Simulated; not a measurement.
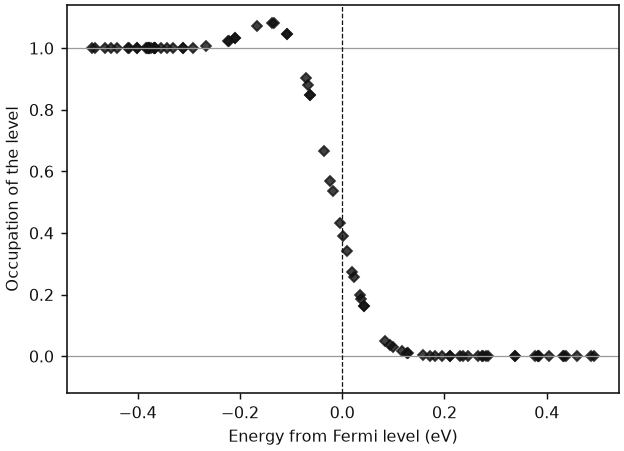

Occupations of the one-electron levels of the k mesh against their energy, from a run on CaB₂, space group P6/mmm (No. 191), 3 atoms in the cell, with the program.

Name the smearing function and its width.

Answer. cold (Marzari-Vanderbilt) smearing with a width of 0.1 eV. The occupations overshoot 1 below the Fermi level (up to 1.08) but never turn negative, and they are not symmetric about it.

Timing: the run behind this (3 atoms in its input) took 9.5 s on one thread of AMD EPYC 7R43 (Zen 3). The host was shared with other jobs. The program was a development build.
